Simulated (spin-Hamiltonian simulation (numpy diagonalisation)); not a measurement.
# Two EPR spectra of a silicon-centred radical

Both are simulated powder spectra of a silicon-centred radical at 9.5 GHz, from spin Hamiltonians that differ in one respect. Spectrum 1 has spin S = 1/2; g = 2.0008, 2.0011 and 2.0017 along x, y and z; A⊥(²⁹Si) = −631 MHz and A∥(²⁹Si) = −788 MHz for the 4.7 % of Si atoms that are ²⁹Si; two neighbouring Li atoms with an isotropic coupling of 18.2 MHz and a dipolar one of 0.550 MHz to ⁷Li.

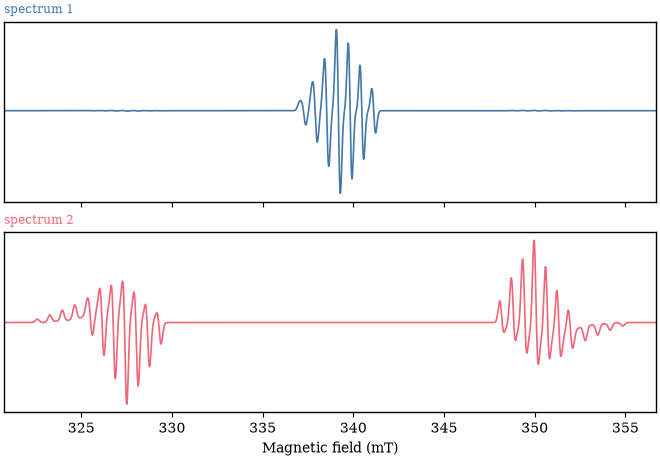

**Which parameter differs in spectrum 2?**

One sample has natural isotopes, the other (second curve) is enriched in ²⁹Si, whose nuclear spin is 1/2. In the enriched sample the intensity moves into the two hyperfine components.
